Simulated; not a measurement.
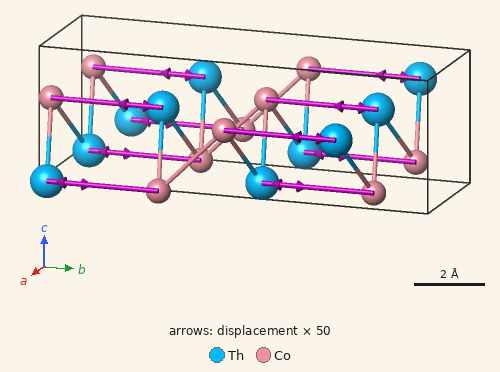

A relaxation of solid ThCo (built on the CrB type) (coarse preliminary run). The starting structure is drawn; purple arrows show the displacements (the part carried along by the change of the cell is left out), magnified 50 times.

The picture is a ball-and-stick view of the conventional cell (2 times the calculation's cell), repeated 2 × 1 × 1 with one cell outlined, seen slightly off an axis. Lengths and directions refer to the drawn axes.

Case: volume 21.710 Å^3/atom.

The calculation used DFT PBEsol, scalar-relativistic, plane waves, PAW.

The input:
```yaml
crystal:
  lattice:
    - [1.8435411618, -5.9334598061, 0.0]
    - [1.8435411618, 5.9334598061, 0.0]
    - [0.0, 0.0, 3.9693542655]
  atoms:
    - { symbol: Th, position: [0.8716457938, 0.1283542062, 0.25] }
    - { symbol: Th, position: [0.1283542062, 0.8716457938, 0.75] }
    - { symbol: Co, position: [0.5848724168, 0.4151275832, 0.25], spin: 0.05 }
    - { symbol: Co, position: [0.4151275832, 0.5848724168, 0.75], spin: 0.05 }
basis:
  ecutwfc: 420
  ecutrho_ratio: 4
kpoints:
  mp_grid: { grid: [6, 6, 6] }
hamiltonian:
  xc: pbesol
scf:
  occupations: { method: gaussian, width: 0.05 }
output:
  forces: true
  stress: true
  eigenvalues: true
  populations: true
magnetization:
  spin_polarized: true
relax:
  f_tol: 0.04
  max_steps: 40
  cell: { stress_tol: 0.4, fix: [volume] }
```

Run as
```bash
dft run input.yaml --threads 4 --pin off --max-ram 4096MiB --backend cpu --events-out ev --progress --plain --runs-dir out
```

Q: Describe the change and its energy.

A: The largest moves relative to the cell, 0.063 Å, are those of Co3 and Co4. Co4 goes along +b. By element the largest moves are Co 0.063 Å, Th 0.028 Å. The drawn cell changes at constant volume: a 3.687 → 3.747 Å (+1.6 %), b 11.867 → 11.594 Å (−2.3 %), c 3.969 → 3.998 Å (+0.7 %). Among the contacts that change: Th1–Co3 3.403 → 3.234 Å, Co3–Co4 2.828 → 2.895 Å, Th1–Co3 (another image) 3.131 → 3.175 Å, Th1–Co4 2.758 → 2.779 Å. Among the angles between lasting bonds that change: Co4–Th1–Co4 158.4° → 160.6°, Th2–Co3–Th2 158.4° → 160.6°. The space group stays Cmcm (No. 63). The energy falls by 4.7 meV per atom in 3 accepted moves (5 points after the start). Largest force component: 0.11 eV/Å at the start, 0.011 eV/Å at the end. Pressure: −7.54 GPa at the start and −8.90 GPa at the end. The line search rejected the trial step at point 1 of the run, counted from 0. At 1 point the geometry stayed and the basis and grid were re-selected for the new cell (energy shift of 0.1 meV per atom at most each time). The program noted that the starting moments weren't kept. The run took of the order of 5 core-minutes on a shared host.
